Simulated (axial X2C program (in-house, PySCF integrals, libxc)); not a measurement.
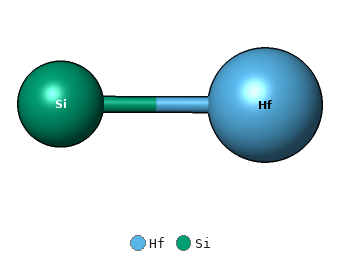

*The molecule at the reference distance of 2.390 Å.*

Run report: HfSi, relativistic diatomic calculation

- system: HfSi, single determinant with Ω = 2.
- method: PBE0, two-component X2C with atomic mean-field Coulomb and Gaunt terms, Hf dyall-cv3z, Si dyall-v3z (cores contracted) (axial X2C program (in-house, PySCF integrals, libxc))

## Input
```
{"zs": [72, 14], "q": 0, "bas": ["dyall-cv3z", "dyall-v3z"], "levels": ["PBE0", "HF", "TPSS"], "cc": true, "r0": 2.68, "thr": -1.0, "nmax": 90, "npts": 10, "nst": 2, "ntry": 6}
```

The line is the task of a batch: nuclear charges, charge, bases, the levels to run, a first guess of the distance and further settings. This report covers PBE0 with spin-orbit coupling. The log is that of the reference distance 2.39 Å.

Launched within a batch (the task file carries these settings):
```bash
python <driver script> task.json out
```

## The program's output
```
two-component X2C + atomic mean field  PBE0
basis functions 231  fitting functions 1213  grid points 5081
iter        total energy     max residual
   1     -15366.141765356     3.69e+00
   2     -15366.298028795     1.76e-02
   3     -15366.298201877     1.59e-02
   4     -15366.298236793     9.90e-03
   5     -15366.298243626     2.83e-03
   6     -15366.298246272     1.44e-03
   7     -15366.298246871     9.38e-04
   8     -15366.298247226     1.20e-04
   9     -15366.298247247     1.05e-04
  10     -15366.298247256     2.28e-05
  11     -15366.298247266     4.04e-05
  12     -15366.298247267     8.54e-06
converged
one-electron -21526.27856339  Coulomb 6282.98340620  exact exchange -81.98266288  xc functional -251.45717356  nuclear repulsion 223.18436343  atomic mean-field constant -12.74761707
```

## The points of the curve

| R (Å) | E (hartree) | dipole (D; origin at the first atom, positive when the second is positive) | highest filled (eV) | lowest empty (eV) |
| --- | --- | --- | --- | --- |
| 2.247 | −15366.292473 | −2.93 | −5.17 | −3.25 |
| 2.318 | −15366.297101 | −3.04 | −5.05 | −3.15 |
| 2.390 | −15366.298247 | −3.11 | −4.95 | −3.07 |
| 2.474 | −15366.296241 | −3.16 | −4.85 | −2.99 |
| 2.557 | −15366.291766 | −3.13 | −4.79 | −2.92 |

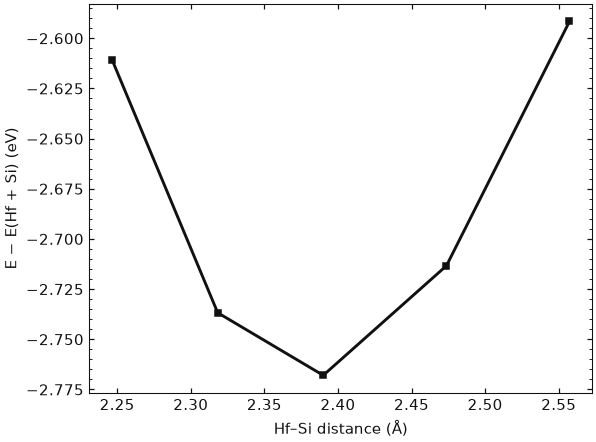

*Energy at 5 bond lengths, for one set of occupations held fixed; the line joins the points.*

A polynomial of degree 3 through 5 points gives rₑ = 2.381 Å, ωₑ = 401.9 cm⁻¹ and Bₑ = 0.1228 cm⁻¹. The minimum lies 2.77 eV below Hf + Si, each computed as one determinant at the same level.

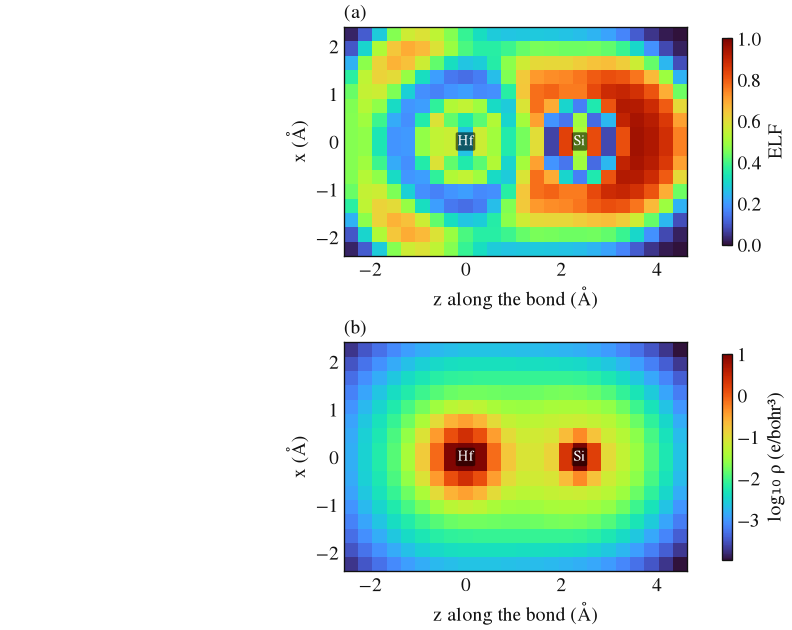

*(a) electron localisation function; (b) electron density on a logarithmic scale, in a plane that holds the axis, at 2.39 Å, on points 0.3 Å apart (one half computed, the other mirrored); the structure near the nuclei is finer than these points.*

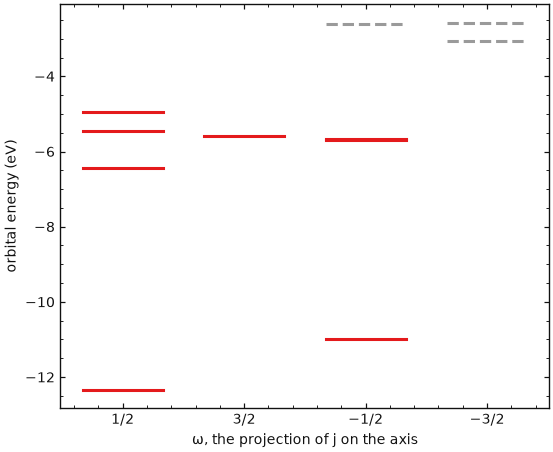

*Orbital energies near the frontier at 2.39 Å, filled (solid) and empty (dashed).*

The highest filled spinor (1/2; 52 % Hf d, 37 % Si p) lies at −4.95 eV, the lowest empty one (−3/2; 51 % Hf d, 40 % Si p) at −3.07 eV.

## Results in brief

- outcome: converged
- bond length rₑ: 2.381 Å
- ωₑ: 401.9 cm⁻¹
- energy at the minimum: −15366.29825 hartree
- depth below the fragments: 2.77 eV
- hardware: 1 thread of Arm Neoverse V1, 24 GiB of memory available, shared host
- wall time: 17 s
- peak memory: 0.61 GiB

## Remarks

Caveats: 5 of the 10 points asked for were kept.
